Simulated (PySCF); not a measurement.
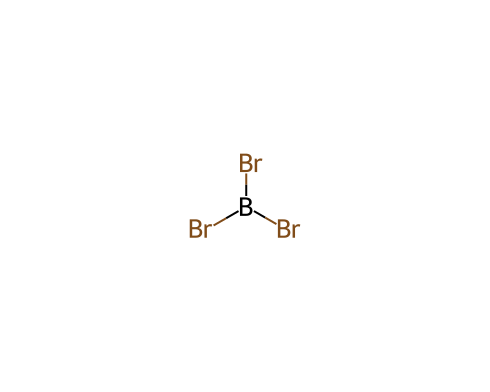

Structural formula above. The computed structure is the end point of a PBE0-D3(BJ)/def2-SVP optimisation. No frequency run is at hand to confirm it as a minimum.

Describe the 3D structure.

The molecule is BBr₃. As SMILES it reads `BrB(Br)Br`. This geometry has D3h symmetry. All atoms lie on one plane. Coordination: 1 B trigonal planar.

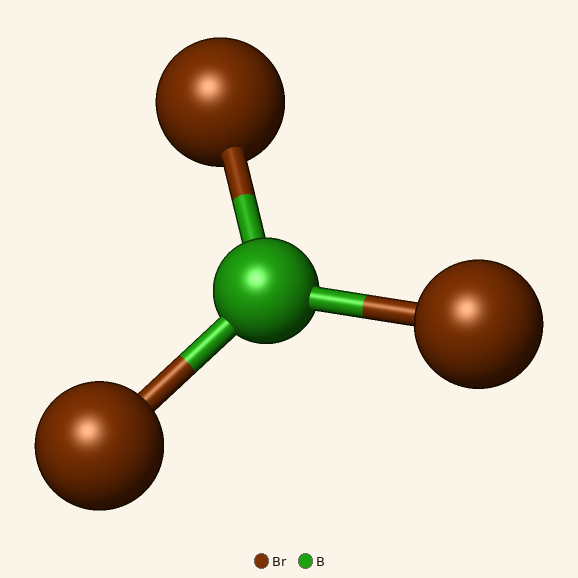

The PBE0-D3(BJ)/def2-SVP geometry optimisation behind this (4 atoms in its input) took 36 s of wall time on one thread (processor not recorded).
